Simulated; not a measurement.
## Electronic structure of C₃H₂F₄O in real space

Input file:

```
crystal:
  periodic: [false, false, false]
  atoms:
    - {symbol: F, position_ang: [-1.621314, -1.623906, 0.217291]}
    - {symbol: C, position_ang: [-0.348992, -1.169986, 0.262209]}
    - {symbol: F, position_ang: [0.195318, -1.576894, 1.432063]}
    - {symbol: C, position_ang: [-0.353787, 0.329840, 0.239425]}
    - {symbol: O, position_ang: [-0.501558, 0.929316, -1.083460]}
    - {symbol: C, position_ang: [0.680275, 1.074058, -0.443841]}
    - {symbol: F, position_ang: [1.735562, 0.482876, -0.996529]}
    - {symbol: F, position_ang: [1.021365, 2.301601, -0.079007]}
    - {symbol: H, position_ang: [0.209635, -1.608083, -0.568949]}
    - {symbol: H, position_ang: [-0.933402, 0.809979, 1.023698]}
basis:
  gaussian: {orbitals: def2-TZVPP}
hamiltonian: {xc: pbe0, dispersion: d4}
output: {orbitals: {seedname: orbitals}}
```

Command:

```sh
dft run in.yaml --threads 4 --pin off --events-out ev --progress --plain --max-ram 11315MiB
```

Geometry: PBE0-D4/def2-TZVP.

Method: RKS PBE0-D4/def2-TZVPP.

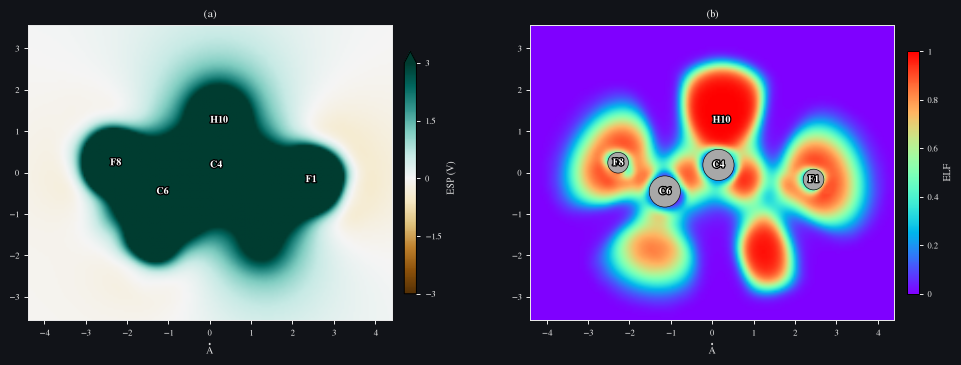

Figure 1. (a) electrostatic potential; (b) electron localisation function on the plane of atoms C4, C6 and F8. Grey discs cover the atomic cores in the ELF map.

**Interpret the plot.**

- Atoms in the plane: F, C and H.
- C–F (1.33 Å): the ELF peaks at about 0.85 between the atoms, as expected for a polar covalent bond.
- C–C (1.45 Å): the ELF peaks at about 0.90 between the atoms; a covalent bond.
- C–H (1.09 Å): the ELF climbs to about 1 towards the hydrogen, as it does in any bond to H (a covalent bond by its length).
- The ELF also peaks beside F7, F1 and F8, away from the bonds: lone-pair regions.
- In this plane, outside the dense part of the molecule, the potential is most negative (−0.4 V) near F1.

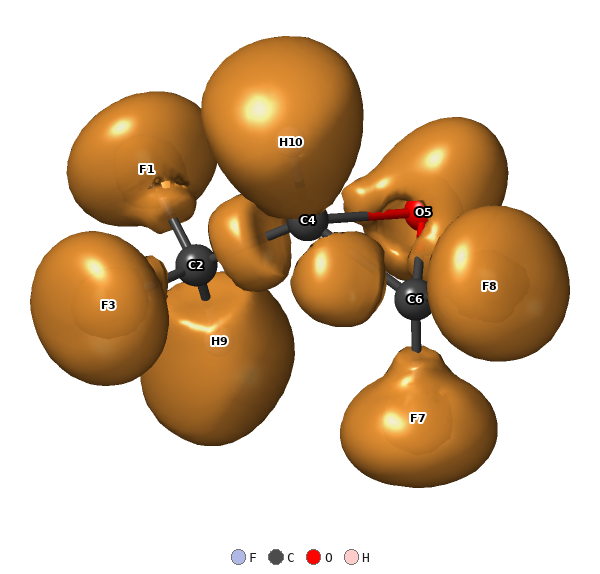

Figure 2. Isosurface of the ELF at 0.75 (orange), seen at a tilt. Only the valence region is drawn (cores and ρ < 0.01 e/Å³ removed).

**Identify the bonds, lone pairs and shells in this picture.**

At this value the surface marks out two regions between bonded C–C atoms (shared pairs), two regions around hydrogen nuclei, four regions on F in which the atom's valence shell and bonds are merged and one region on O in which the atom's valence shell and bonds are merged.


 C–O (1.35 Å): the ELF peaks at about 0.80 between the atoms, as expected for a polar covalent bond.

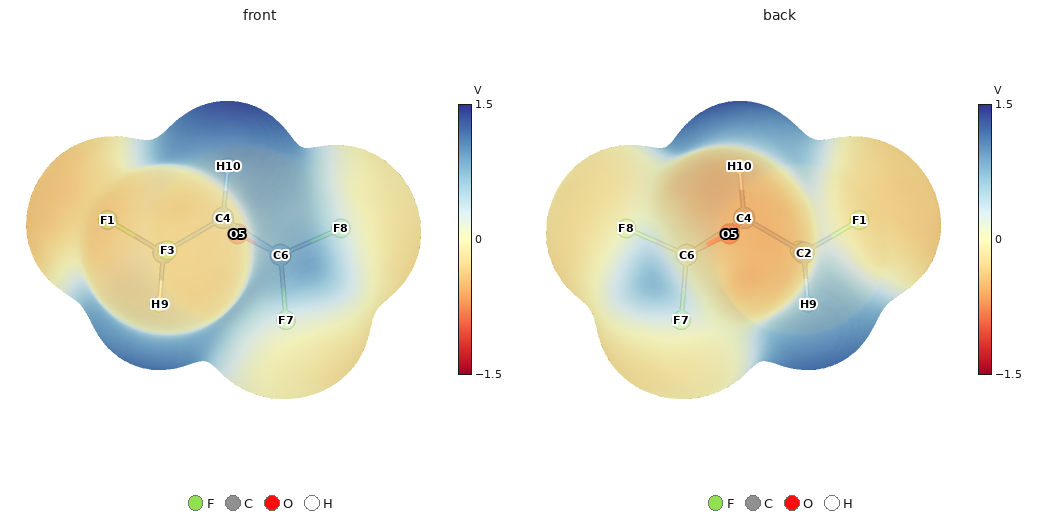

Figure 3. The molecular electrostatic potential painted on the density surface at 0.001 e/bohr³, seen from the front and from behind; red is negative and blue positive.

**Where is the surface potential most negative and most positive?**

The most negative region (about −0.6 V) lies over O5, the most positive (about +1.4 V) over H10.

Timing: a run of the PBE0-D4/def2-TZVPP single point behind this (10 atoms in its input) needed 3.6 s of wall time on 4 threads of Arm Neoverse V2. The host was shared, so the time is rough. The program was a development build.
